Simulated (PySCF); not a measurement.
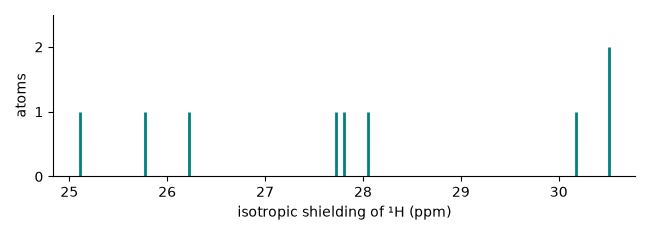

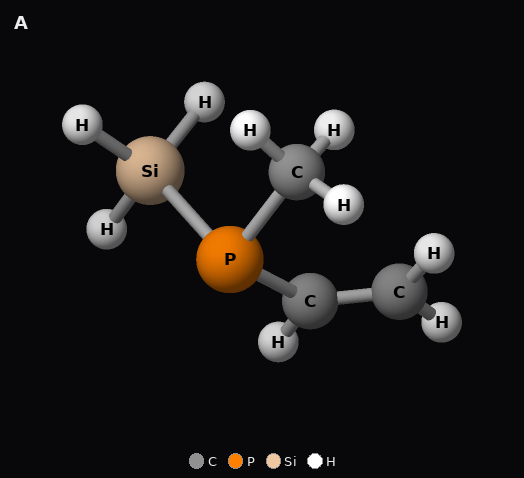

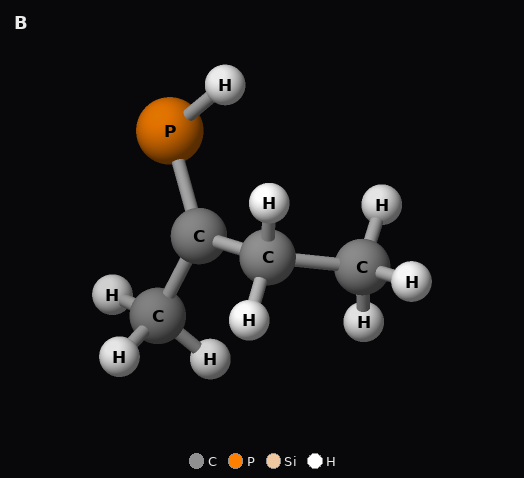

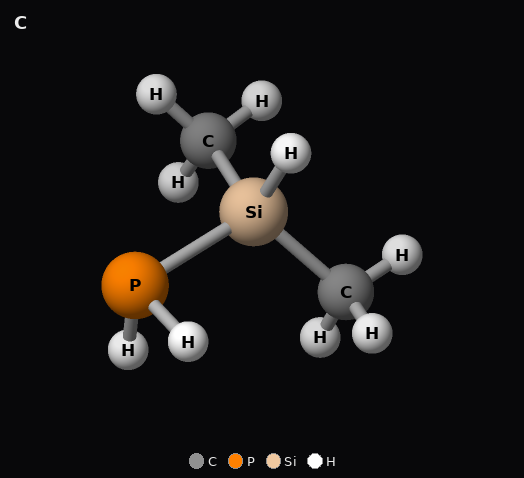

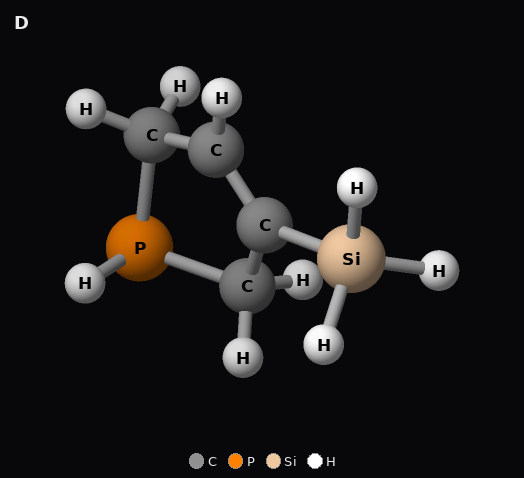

The sticks are computed shieldings of one of the molecules, for one fixed geometry (GFN2-xTB) with near-equal lines merged to their mean. Low shielding means a high chemical shift. Method: GIAO PBE0/pcSseg-1 NMR shielding, non-relativistic, gas phase (PySCF 2.14.0).

### Match the spectrum to a structure.

A, `C=CP(C)[SiH3]`. Its 9 H atoms give lines at 25.11, 25.77, 26.22, 27.73, 27.80, 28.05, 30.17, 30.51 (2 atoms) ppm.

The geometry is semi-empirical. Around P, Si such bond lengths and angles can be off by a tenth of an ångström or more and by several degrees, and values that hang on the shape move with them.

Time and hardware: 4 timed runs behind this (PBE0/pcSseg-1 NMR shielding; inputs of 13 to 15 atoms) took 30 to 65 s of wall time each, on one thread (processor not recorded).
